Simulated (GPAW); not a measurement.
## Property calculation of CH₃NSn

The run: property calculation of CH₃NSn (Sn(CN)H3). Method and program: HSE06/dzp, RKS, scalar-relativistic datasets (GPAW 26.7.0).

The geometry comes from this level: GFN2-xTB.

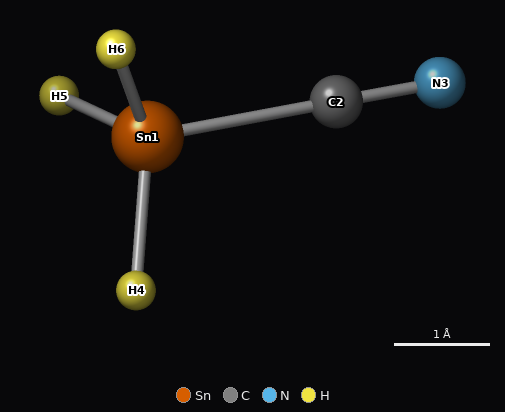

*The input geometry (ball-and-stick view, seen at a tilt; atoms are numbered from 1 in the order of the input). Sticks mark near contacts.*

Bond lengths as drawn: C–N 1.14 Å, C–Sn 2.09 Å and H–Sn 1.65 Å.

## Input file (sp.py)
```python
import numpy as np
from ase import Atoms
from ase.units import Bohr, Debye
from gpaw import GPAW

positions_bohr = np.array(
              [[ -0.019767,  -0.011490,  -1.214810],
               [  0.039665,   0.029877,   2.725458],
               [  0.081391,   0.045505,   4.883733],
               [  2.953037,  -0.009411,  -2.175283],
               [ -1.536215,   2.559294,  -2.140455],
               [ -1.518130,  -2.613756,  -2.078642]])
atoms = Atoms('SnCNHHH', positions=positions_bohr * Bohr)
atoms.center(vacuum=4.5)

calculator = GPAW(mode='lcao', basis='dzp', h=0.25, xc='HSE06', maxiter=91, txt='-')
atoms.calc = calculator

energy = atoms.get_potential_energy()
print(f'Energy = {energy:.5f} eV')
forces = atoms.get_forces()
print('Forces (eV/Ang)')
for symbol, f in zip(atoms.symbols, forces):
    print(f'{symbol:2} {f[0]:9.4f} {f[1]:9.4f} {f[2]:9.4f}')
dipole = atoms.get_dipole_moment() / Debye
print(f'Dipole                  {np.linalg.norm(dipole):.3f} D')
homo, lumo = calculator.get_homo_lumo()
print(f'HOMO                    {homo:.3f} eV')
print(f'LUMO = {lumo:.3f} eV')
print(f'Gap                     {lumo - homo:.3f} eV')
```

Run as:
```bash
python3 -u sp.py | tee sp.out
```

## Log
```
__  _  _
 | _ |_)|_||  |
 |__||  | ||/\| - 26.7.0

units:  Angstrom and eV
cores:  1
OpenMP: False

Versions:
  Python: 3.12.14
  ASE:    3.29.0
  Numpy:  2.5.5
  Scipy:  1.18.1
  Libxc:  7.0.0

Input parameters:
  mode=LCAO(),
  basis={'default': 'dzp'},
  h=0.25,
  maxiter=91,
  xc=XC(name='HSE06')
gpaw.dft.LegacyGPAWError
```

## Outcome

```tsv
quantity	value
outcome	refused by the program
hardware	1 thread of Intel Xeon @ 2.50GHz (Skylake/Cascade Lake), 189 GiB of memory available, shared host
```

## What went wrong

Some settings of this run were drawn to be unusual or wrong (mode set to lcao (from pw); basis set to dzp; h set to 0.25; xc set to HSE06 (from PBE)). The program refused the input.

Timing: the GPAW run behind this (6 atoms in its input) lasted 3 s of wall time on one thread of Intel Xeon at 2.5 GHz (Skylake/Cascade Lake). The machine was shared with other jobs, which can slow a run.
